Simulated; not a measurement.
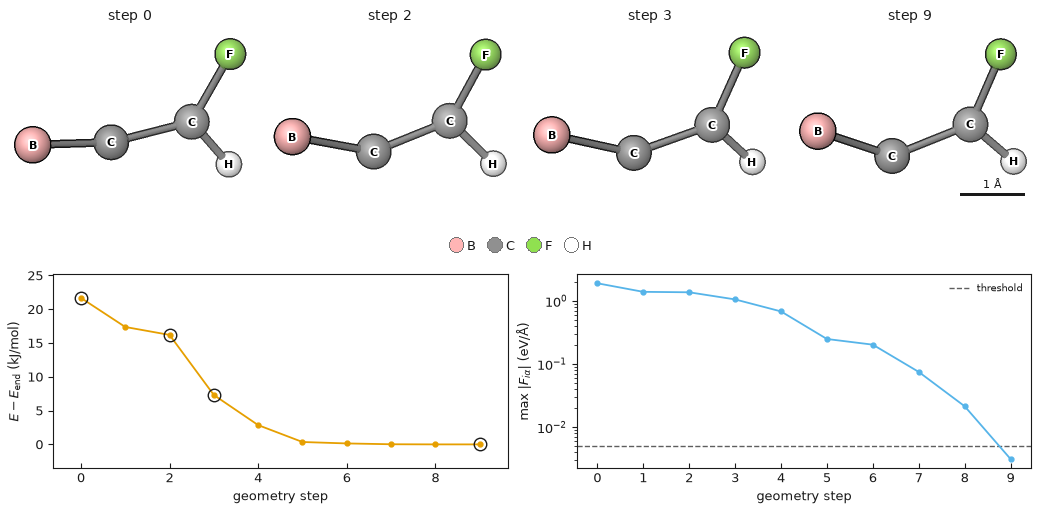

Frames of a relaxation of C2HBF (charge +1), marked on the history of the run. A ball-and-stick model, seen at a tilt.

Theory: RKS PBE0-D4/def2-TZVP.

The input:
```yaml
crystal:
  periodic: [false, false, false]
  atoms:
    - {symbol: B, position_ang: [-1.553320, -0.471560, 1.354280]}
    - {symbol: C, position_ang: [-0.476460, -0.138820, 0.640470]}
    - {symbol: C, position_ang: [0.418540, 0.127840, -0.333730]}
    - {symbol: F, position_ang: [0.177540, 0.012300, -1.576160]}
    - {symbol: H, position_ang: [1.433700, 0.470240, -0.084850]}
basis:
  gaussian: {orbitals: def2-TZVP}
total_charge: 1
hamiltonian: {xc: pbe0, dispersion: d4}
relax: {f_tol: 0.005, max_steps: 200}
```

Command:
```bash
dft run in.yaml --threads 2 --pin off --events-out ev --progress --plain --max-ram 4352MiB
```

### What happens along the run?

The atom that moves furthest after the best rigid fit is C2 (0.25 Å). By element the largest moves are C 0.25 Å, B 0.25 Å, F 0.16 Å, H 0.09 Å. Among the contacts that change: B1–C2 1.334 → 1.436 Å, C2–C3 1.350 → 1.341 Å, C3–F4 1.271 → 1.276 Å. Bond angles that change, for instance: B1–C2–C3 166.1° → 137.3°, C2–C3–H5 120.7° → 118.4°. The energy falls by 21.7 kJ/mol in 9 geometry steps. Largest force component: 1.9 eV/Å at the start, 0.0031 eV/Å at the end. Cost: 9.5 s on 2 threads of Intel Xeon 6975P-C (shared host). From step 0 to 2: C2 moves most (0.20 Å), energy −5.47 kJ/mol. From step 2 to 3: C3 moves most (0.13 Å), energy −8.90 kJ/mol. From step 3 to 9: B1 moves most (0.11 Å), energy −7.31 kJ/mol.
